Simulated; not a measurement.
# Layer-resolved density of states of H/Ta(110)

The density of states of H/Ta(110), projected onto the atoms of each layer (PBE, 6 × 6 k-points in the plane). Symbols along the top name the layers, the dashed line is the Fermi level. The brightest or darkest 1 % of values share one colour.

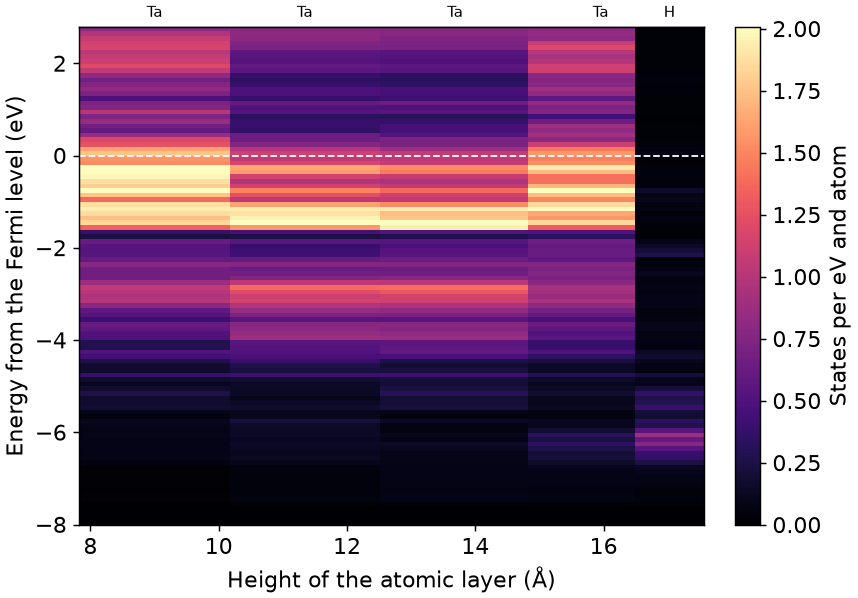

The filled H states in this window gather around −6.2 eV: 51 % of them lie within 0.75 eV of it. Within 1 eV of the Fermi level the Ta layer at 9.0 Å has the most states, 1.44 per eV and atom, and the H layer at 17.0 Å (one atom a cell, where full layers have four) the fewest, 0.05. There is one H atom to 31.0 Å² of surface. H sits on the upper face alone, in hollows; whether it would rather sit elsewhere isn't told here. The lower face is bare. Only some of the empty bands were computed, so the map stops below the last of them and may lack states near its top. Spin–orbit coupling is left out.

Cost of the run (relaxation of atoms and DOS, PBE, Ta16H, 17 atoms, k-mesh 6×6×1, cutoff 420 eV): 73 s of wall time on 4 threads of Intel Xeon 6975P-C (Granite Rapids), shared host.
